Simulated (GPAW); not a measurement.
# Core-hole calculation of the Ti K edge in rock-salt (TiN)₁₋ₓ(TiC)ₓ at x = 0.5, part 2 of 3

Aim: the Ti K edge in rock-salt (TiN)₁₋ₓ(TiC)ₓ at x = 0.5, one member of a composition series.

GPAW 26.7.0; X-ray absorption from dipole matrix elements to empty bands, plane-wave PAW PBE.

So far. Step 3 (The field without a hole): The mesh shows no gap, so the system is treated as a metal and the core electron is put at the Fermi level (neutral cell).

## (5) Spectrum with XCH, Ti atom 1

The holes are 6.1 Å apart. In GPAW the data set carries the hole's charge, so charge=0 means a charged cell and charge=-1 a neutral one. The excited electron is kept in the cell, where it fills the lowest empty states and screens the hole. After the field has converged, empty bands are computed with the density fixed and the dipole matrix elements are summed.

The absorber has 1 C at 2.14 Å, 1 N at 2.14 Å, 2 C at 2.14 Å and 2 N at 2.14 Å (octahedral).

xas.py

```python
import numpy as np
from ase import Atoms
from ase.parallel import parprint, paropen
from gpaw import GPAW, PW, FermiDirac, Mixer, MixerDif, setup_paths
from gpaw.test import gen
setup_paths.insert(0, '.')
gen('Ti', name='fch1s', xcname='PBE', corehole=(1, 0, 1), write_xml=True)
from gpaw.mpi import world
world.barrier()

atoms = Atoms('TiCTiCTiNTiNTiCTiNTiNTiC',
    cell=[[0, 4.284, 4.284],
     [4.284, 0, 4.284],
     [4.284, 4.284, 0]],
    scaled_positions=[[0.999363, 0.0011266, 0.9994963],
     [0.7499361, 0.2504033, 0.2501639],
     [0.9998346, 0.9998736, 0.5002443],
     [0.7498833, 0.2502912, 0.7503052],
     [0.0008065, 0.4996719, 0.0009608],
     [0.7499518, 0.750315, 0.2503886],
     [0.9999544, 0.4967756, 0.5003275],
     [0.7499345, 0.7502935, 0.7503446],
     [0.5000175, 0.0036957, 0.0005285],
     [0.2498217, 0.2503172, 0.2502994],
     [0.4992357, 0.0009732, 0.4995733],
     [0.2498769, 0.2503183, 0.7504688],
     [0.4998496, 0.5010262, 0.0001163],
     [0.2498907, 0.7502937, 0.2502722],
     [0.5005587, 0.4995172, 0.5011748],
     [0.2500369, 0.7504733, 0.7502547]],
    pbc=True)
atoms.calc = calc = GPAW(legacy_gpaw=True, mode=PW(500, force_complex_dtype=True), xc='PBE', setups={0: 'fch1s'},
    kpts={'size': (5, 5, 5), 'gamma': True}, occupations=FermiDirac(0.1),
    charge=-1, mixer=Mixer(0.1, 5, 50), maxiter=150,
    convergence={'density': 0.0001, 'eigenstates': 1e-6}, txt='scf.txt')
energy = atoms.get_potential_energy() + calc.get_reference_energy()
ef = calc.get_fermi_level()
out = dict(energy=energy, fermi=ef, forces=atoms.get_forces().tolist())
parprint(f'all-electron energy {energy:.4f} eV, Fermi level {ef:.4f} eV')
ev = np.array([[calc.get_eigenvalues(k, s) for k in range(len(calc.get_ibz_k_points()))] for s in range(calc.get_number_of_spins())])
out['homo'], out['lumo'], out['counts'] = ev[ev < ef].max(), ev[ev > ef].min(), sorted(set((ev < ef).sum((0, 2)).tolist()))
out['filled'] = (ev[:, 0] < ef).sum(1).tolist()

from ase.units import Ha
from gpaw.xas import dipole_matrix_elements
nb = int(calc.get_number_of_electrons() / 2) + 122
top, nb = nb, nb + 8 + nb // 12
nscf = calc.fixed_density(kpts={'size': (6, 6, 6), 'gamma': True}, nbands=nb,
    convergence={'bands': top, 'eigenstates': 5e-3}, maxiter=60, txt='nscf.txt')
cell = atoms.cell.array
ops = [cell.T @ U.T @ np.linalg.inv(cell.T) for U in nscf.wfs.kd.symmetry.op_scc]
E = np.arange(-6, 30, 0.1)
fwhm = np.interp(E, [4, 25], [0.94, 3.5])
Y, X, zero, highest = 0, 0, 1e9, 1e9
for spin in range(nscf.get_number_of_spins()):
    wfs = nscf.wfs
    mine = wfs.bd.get_slice()  # this rank's bands
    A = dipole_matrix_elements(wfs.setups[0])
    eps = np.zeros((wfs.kd.nibzkpts, nb))
    d = np.zeros((3, A.shape[1], wfs.kd.nibzkpts, nb), complex)
    for kpt in wfs.kpt_u:
        if kpt.s == spin and 0 in kpt.P_ani:
            eps[kpt.k, mine] = kpt.eps_n * Ha
            d[:, :, kpt.k, mine] = (kpt.weight * wfs.nspins / 2) ** 0.5 * np.inner(A, kpt.P_ani[0])
    world.sum(eps)
    world.sum(d)
    T = np.einsum('amkn,bmkn->abkn', d, d.conj()).real
    T = sum(np.einsum('ai,ijkn,bj->abkn', R, T, R) for R in ops) / len(ops)
    empty = eps > ef
    zero, highest = min(zero, eps[empty].min()), min(highest, eps[:, top - 1].min())
    lines = [(eps, T, empty)] if spin == 0 else lines + [(eps, T, empty)]
for eps, T, empty in lines:
    f = np.einsum('aakn->akn', T).reshape(3, -1)
    x = eps.ravel() - zero
    w = np.interp(x, E, fwhm) / 2.35482
    g = np.exp(-0.5 * ((E[:, None] - x) / w) ** 2) / (w * (2 * np.pi) ** 0.5)
    Y = Y + (f * empty.ravel()) @ g.T
    X = X + (f * ~empty.ravel()) @ g.T
out.update(E=E.round(2).tolist(), xas=Y.tolist(), xes=X.tolist(), zero=zero, valid=highest - zero, nk=len(eps), nb=nb)
for i in range(0, len(E), 10):
    parprint(f'{E[i]:7.2f}', *(f'{v:10.3e}' for v in Y[:, i]))
import json
with paropen('out.json', 'w') as f:
    json.dump(out, f)
```

Run with:

```bash
$ OMP_NUM_THREADS=1 mpirun -n 4 gpaw python xas.py
```

Numbers of over 12 decimals in the logs are rounded to 6 here.

Log:

```text
Input parameters:
  charge: -1
  convergence: {density: 0.0001,
                eigenstates: 1e-06}
  kpts: {gamma: True,
         size: (5, 5, 5)}
  maxiter: 150
  mixer: {backend: pulay,
          beta: 0.1,
          method: separate,
          nmaxold: 5,
          weight: 50}
  mode: {ecut: 500.0,
         force_complex_dtype: True,
         name: pw}
  occupations: {fixmagmom: False,
                name: fermi-dirac,
                width: 0.1}
  setups: {0: fch1s}
  xc: PBE

Initialize ...

[... PAW data sets ...]

Reference energy: -190833.924887  # eV

Spin-paired calculation

[... convergence settings ...]
Symmetries present (total): 1
  [... symmetry matrices ...]

125 k-points: 5 x 5 x 5 Monkhorst-Pack grid
63 k-points in the irreducible part of the Brillouin zone
       k-points in crystal coordinates                weights
   0:     0.00000000    0.00000000    0.00000000          1/125
   1:     0.00000000    0.00000000    0.20000000          2/125
   2:     0.00000000    0.00000000    0.40000000          2/125
   3:     0.00000000    0.20000000   -0.40000000          2/125
   4:     0.00000000    0.20000000   -0.20000000          2/125
   5:     0.00000000    0.20000000    0.00000000          2/125
   6:     0.00000000    0.20000000    0.20000000          2/125
   7:     0.00000000    0.20000000    0.40000000          2/125
   8:     0.00000000    0.40000000   -0.40000000          2/125
   9:     0.00000000    0.40000000   -0.20000000          2/125
          ...
  62:     0.40000000    0.40000000    0.40000000          2/125

Wave functions: Plane wave expansion
  Cutoff energy: 500.000 eV
  Number of coefficients (min, max): 3963, 4015
  Pulay-stress correction: 0.000000 eV/Ang^3 (de/decut=0.000000)
  Using FFTW library
  Wavefunction extrapolation:
    Improved wavefunction reuse through dual PAW basis

Occupation numbers: Fermi-Dirac:
  width: 0.1000  # eV

Eigensolver
   Davidson(niter=2)

Densities:
  Coarse grid: 32*32*32 grid
  Fine grid: 64*64*64 grid
  Total Charge: 0.000000

Density mixing:
  Method: separate
  Backend: pulay
  Linear mixing parameter: 0.1
  old densities: 5
  Width of damping distribution: 1.1
  Damping of long wavelength oscillations: 50

[... Hamiltonian set-up ...]
Number of atoms: 16
Number of atomic orbitals: 136
Number of bands in calculation: 84
Number of valence electrons: 133
Bands to converge: occupied

... initialized

Initializing position-dependent things.

Density initialized from atomic densities
Creating initial wave functions:
  84 bands from LCAO basis set

                           Ti

                      Ti   N
                     N Ti
                      C

               C     Ti   C
              Ti   N

               Ti    N
         Ti   C
             Ti

Atomic positions and initial magnetic moments

Positions:
   0 Ti     4.286669    8.563113    4.286097    ( 0.0000,  0.0000,  0.0000)
   1 C      2.144430    4.284428    4.285454    ( 0.0000,  0.0000,  0.0000)
   2 Ti     6.426505    6.426338    8.566750    ( 0.0000,  0.0000,  0.0000)
   3 C      4.286555    6.426808    4.284748    ( 0.0000,  0.0000,  0.0000)
   4 Ti     2.144710    0.007571    2.144049    ( 0.0000,  0.0000,  0.0000)
   5 N      4.287014    4.285458    6.427143    ( 0.0000,  0.0000,  0.0000)
   6 Ti     4.271590    6.427208    6.411991    ( 0.0000,  0.0000,  0.0000)
[...]
13 N      4.286424    2.142698    4.284790    ( 0.0000,  0.0000,  0.0000)
  14 Ti     4.286965    4.291426    4.284325    ( 0.0000,  0.0000,  0.0000)
  15 C      6.429119    4.285249    4.286186    ( 0.0000,  0.0000,  0.0000)

Unit cell:
           periodic     x           y           z      points  spacing
  1. axis:    yes    0.000000    4.284000    4.284000    32     0.1546
  2. axis:    yes    4.284000    0.000000    4.284000    32     0.1546
  3. axis:    yes    4.284000    4.284000    0.000000    32     0.1546

  Lengths:   6.058491   6.058491   6.058491
  Angles:   60.000000  60.000000  60.000000

Effective grid spacing dv^(1/3) = 0.1687

iter:   1  -185.892728
iter:   2  -161.767745   -0.13  -0.89
iter:   3  -156.256906   -0.31  -1.06
iter:   4  -153.750237   +0.16  -1.18
iter:   5  -154.649122   -0.33  -1.49
iter:   6  -156.006061   -0.65  -1.61
iter:   7  -155.245122   -0.77  -1.57
iter:   8  -155.795250   -1.05  -1.69
iter:   9  -154.420038   -1.58  -1.62
iter:  10  -154.124689   -1.90  -1.85
iter:  11  -153.900739   -1.63  -2.00
iter:  12  -153.906373   -2.08  -2.45
iter:  13  -153.907768c  -2.68  -2.57
iter:  14  -153.905244c  -3.43  -2.59
iter:  15  -153.907082c  -3.46  -2.69
iter:  16  -153.907782c  -3.16  -2.91
iter:  17  -153.905918c  -4.13  -3.07
iter:  18  -153.905978c  -3.99  -3.43
iter:  19  -153.905860c  -5.04  -3.55
iter:  20  -153.905874c  -5.42  -3.76
iter:  21  -153.905850c  -5.67  -3.99
iter:  22  -153.905859c  -6.15c -4.20c

Converged after 22 iterations.

Dipole moment: (-0.709968, -0.120025, -0.584456) |e|*Ang

Energy contributions relative to reference atoms: (reference = -190833.924887)

Kinetic:       +135.375839
Potential:     -143.743758
External:        +0.000000
XC:            -145.046859
Entropy (-ST):   -0.214629
Local:           -0.383768
SIC:             +0.000000
--------------------------
Free energy:   -154.013174
Extrapolated:  -153.905859

Showing only first 2 kpts
 Kpt  Band  Eigenvalues  Occupancy
  0    64     11.04262    1.90946
  0    65     11.05387    1.89922
  0    66     11.07070    1.88184
  0    67     11.24082    1.48796

  1    64     10.27474    1.99996
  1    65     10.37259    1.99988
  1    66     10.55050    1.99931
[...]
Fermi level: 11.34749

No gap
No difference between direct/indirect transitions

Forces in eV/Ang:
  0 Ti    0.00449   -0.48370   -0.00350
  1 C    -0.33463   -0.00753   -0.00326
  2 Ti   -0.05923    0.02540   -0.02338
  3 C     0.00195    0.30020    0.00496
  4 Ti    0.00477   -0.02566   -0.01534
  5 N    -0.00332   -0.00214    0.06307
  6 Ti    0.01731    0.03817   -0.00391
[...]
13 N     0.00509   -0.07615    0.00335
 14 Ti   -0.00803    0.15120    0.00379
 15 C     0.33309   -0.02221   -0.01291
Scalar-relativistic atomic PBE calculation for Ti (Titanium, Z=22)
Core hole in 1s state (1s occupation: 1.0)
600 radial gridpoints.
|------------------------------------------------|
|------------------------------------------------|
[... the atom generator's iteration count ...]

Energy contributions:
-------------------------
Kinetic:     +674.447474
XC:           -35.419629
Potential:  -1308.910167
-------------------------
Total:       -669.882321

state      eigenvalue         ekin         rmax
-----------------------------------------------
1s^1.0 :  -188.328446   241.595575        0.045
2s^2.0 :   -22.066272    44.136720        0.261
2p^6.0 :   -19.008306    43.727640        0.209
3s^2.0 :    -2.998602     9.442615        0.829
3p^6.0 :    -2.109826     8.339293        0.841
3d^2.0 :    -0.656112     5.317940        0.856
4s^2.0 :    -0.453889     1.327875        2.530
4p^0.0 :    -0.294989     0.947178        2.971
-----------------------------------------------
(units: Bohr and Hartree)

Generating PAW setup
Kinetic energy of the core from tauc = 595.323382
Cutoffs:
rc(s)=2.400
rc(p)=2.000
rc(d)=2.000
rc(vbar)=1.800
rc(comp)=2.300
rc(nct)=2.400

Kinetic energy of the core states: 592.234858
Charge: 1.0
Core electrons: 9.0
Valence electrons: 12.0
Pseudo-core charge: 0.000000
Shape function alpha=1.890
Pseudo-electron charge 5.313599
state    eigenvalue         norm
--------------------------------
3s(2) :    -2.998602     0.216592
4s(2) :    -0.453889     1.019903
3p(6) :    -2.109826     0.333325
4p(0) :    -0.294989     0.968752
3d(2) :    -0.656112     0.420330
*d    :     0.343888
--------------------------------

Diagonalizing with gridspacing h=0.050

state   all-electron     PAW
-------------------------------
3s:      -2.998602    -2.998884
3p:      -2.109826    -2.110472
3d:      -0.656112    -0.656704
*f:                   -0.028297
-------------------------------
all-electron energy -190987.8307 eV, Fermi level 11.3475 eV
[...]
27.00  4.524e-07  4.613e-07  4.567e-07
  28.00  5.588e-07  5.491e-07  5.306e-07
  29.00  6.181e-07  5.901e-07  5.624e-07
```

Wall time 12 min (4 MPI ranks of Arm Neoverse V1, shared host); peak memory 1.1 GiB; 49 min of CPU time.

The Ti K spectrum, Ti atom 1, excited-electron core hole (neutral cell) (energy from the lowest empty level; intensity scaled to a mean of 1 over the first 20 eV):

```
E (eV)  isotropic  ε ∥ x  ε ∥ y  ε ∥ z
  -2.0       0.00   0.00   0.00   0.00
  -0.5       0.01   0.01   0.01   0.00
   1.0       0.08   0.13   0.06   0.05
   2.5       0.24   0.33   0.23   0.16
   4.0       0.35   0.38   0.37   0.31
   5.5       0.39   0.43   0.44   0.31
   7.0       0.14   0.05   0.15   0.21
   8.5       0.53   0.35   0.54   0.71
  10.0       0.89   0.79   0.86   1.01
  11.5       0.97   0.90   0.99   1.03
  13.0       1.56   1.35   1.53   1.81
  14.5       1.70   1.72   1.71   1.68
  16.0       2.06   1.88   2.05   2.25
  17.5       2.42   2.22   2.41   2.63
  19.0       1.72   1.79   1.74   1.65
  20.5       1.22   1.33   1.22   1.12
  22.0       1.00   1.01   0.99   0.99
  23.5       0.83   0.81   0.83   0.86
  25.0       0.80   0.77   0.80   0.83
  26.5       0.98   0.95   0.99   0.99
  28.0       1.30   1.33   1.30   1.26
  29.5       1.40   1.48   1.40   1.33
```

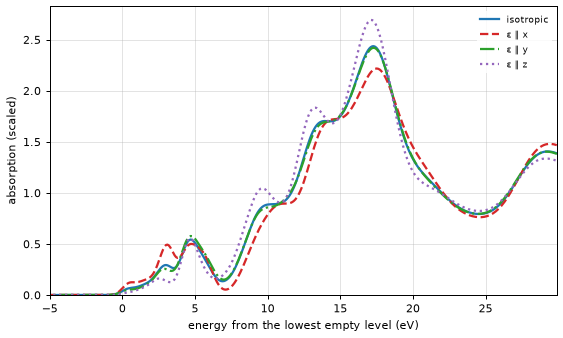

The Ti K edge, Ti atom 1, excited-electron core hole (neutral cell): main maxima at 4.7 and 17.3 eV.

Main maxima below 29 eV (height): 4.7 eV (0.54) and 17.3 eV (2.44). A K edge sees empty p states. The first eV above the zero hold little dipole weight, as the lowest empty bands are of d character; the main edge, of 4p character, rises through 0.6 near 9 eV above the zero.

The total-energy difference is 4983.85 eV. One term is added: -22.82 eV, since the hole is spin-paired here and a spin-polarised one costs that much less in the free atom (computed apart). The photon energy is then 4961.03 eV. The tabulated edge of the element is 4966 eV. The functional leaves an error of a few eV in such absolute values.

## (6) Cell without a hole, the energy reference

The absorbing element, whose data set is made anew, changes for the next run, so it gets a reference energy of its own.

scf.py

```python
import numpy as np
from ase import Atoms
from ase.parallel import parprint, paropen
from gpaw import GPAW, PW, FermiDirac, Mixer, MixerDif, setup_paths
from gpaw.test import gen
setup_paths.insert(0, '.')
gen('N', name='nch1s', xcname='PBE', corehole=(1, 0, 0), write_xml=True)
from gpaw.mpi import world
world.barrier()

atoms = Atoms('TiCTiCTiNTiNTiCTiNTiNTiC',
    cell=[[0, 4.284, 4.284],
     [4.284, 0, 4.284],
     [4.284, 4.284, 0]],
    scaled_positions=[[0.999363, 0.0011266, 0.9994963],
     [0.7499361, 0.2504033, 0.2501639],
     [0.9998346, 0.9998736, 0.5002443],
     [0.7498833, 0.2502912, 0.7503052],
     [0.0008065, 0.4996719, 0.0009608],
     [0.7499518, 0.750315, 0.2503886],
     [0.9999544, 0.4967756, 0.5003275],
     [0.7499345, 0.7502935, 0.7503446],
     [0.5000175, 0.0036957, 0.0005285],
     [0.2498217, 0.2503172, 0.2502994],
     [0.4992357, 0.0009732, 0.4995733],
     [0.2498769, 0.2503183, 0.7504688],
     [0.4998496, 0.5010262, 0.0001163],
     [0.2498907, 0.7502937, 0.2502722],
     [0.5005587, 0.4995172, 0.5011748],
     [0.2500369, 0.7504733, 0.7502547]],
    pbc=True)
atoms.calc = calc = GPAW(legacy_gpaw=True, mode=PW(500, force_complex_dtype=True), xc='PBE', setups={13: 'nch1s'},
    kpts={'size': (5, 5, 5), 'gamma': True}, occupations=FermiDirac(0.1),
    charge=0, mixer=Mixer(0.1, 5, 50), maxiter=150,
    convergence={'density': 0.0001, 'eigenstates': 1e-6}, txt='scf.txt')
energy = atoms.get_potential_energy() + calc.get_reference_energy()
ef = calc.get_fermi_level()
out = dict(energy=energy, fermi=ef, forces=atoms.get_forces().tolist())
parprint(f'all-electron energy {energy:.4f} eV, Fermi level {ef:.4f} eV')
ev = np.array([[calc.get_eigenvalues(k, s) for k in range(len(calc.get_ibz_k_points()))] for s in range(calc.get_number_of_spins())])
out['homo'], out['lumo'], out['counts'] = ev[ev < ef].max(), ev[ev > ef].min(), sorted(set((ev < ef).sum((0, 2)).tolist()))
out['filled'] = (ev[:, 0] < ef).sum(1).tolist()
import json
with paropen('out.json', 'w') as f:
    json.dump(out, f)
```

Run with:

```bash
$ OMP_NUM_THREADS=1 mpirun -n 4 gpaw python scf.py
```

Log:

```text
Input parameters:
  convergence: {density: 0.0001,
                eigenstates: 1e-06}
  kpts: {gamma: True,
         size: (5, 5, 5)}
  maxiter: 150
  mixer: {backend: pulay,
          beta: 0.1,
          method: separate,
          nmaxold: 5,
          weight: 50}
  mode: {ecut: 500.0,
         force_complex_dtype: True,
         name: pw}
  occupations: {fixmagmom: False,
                name: fermi-dirac,
[...]
2s(2) :    -0.682897     1.073459
*s    :     0.317103
2p(3) :    -0.260504     0.953429
*p    :     0.739496
*d    :     0.000000
--------------------------------

Diagonalizing with gridspacing h=0.050

state   all-electron     PAW
-------------------------------
2s:      -0.682897    -0.683965
2p:      -0.260504    -0.262602
*d:                    0.047814
*f:                    0.075943
-------------------------------
all-electron energy -195971.6796 eV, Fermi level 11.4331 eV
[key lines of the parts left out:]
Converged after 22 iterations.
Dipole moment: (-0.713173, -0.119461, -0.587135) |e|*Ang
Free energy:   -142.255917
Fermi level: 11.43307
```

The job ended after 4.1 min (4 MPI ranks; peak memory 0.45 GiB).

Reference energy: -195971.680 eV with the cores included.

(Continued in part 3 of 3.)

[Banner, clock and machine lines of the logs are left out without a mark of their own.]

[Logs are printed without paths, hosts, clocks, repeated set-up lines and the standing remarks that a program may print on its own settings, such as how far it seeks lower states.]

[Hosts, paths, dates, database ids (printed as entryN), source tags and the programs' standing remarks are cut or masked in the printed files.]

[Lists of maxima count a maximum above −3 eV only where it reaches 4 % of the highest in the window and stands out from its surroundings by 2 % of it (1.5 % where it reaches 55 %); shoulders and weaker maxima are passed over, and of the rest the first, up to two pre-edge ones and the few strongest are named.]
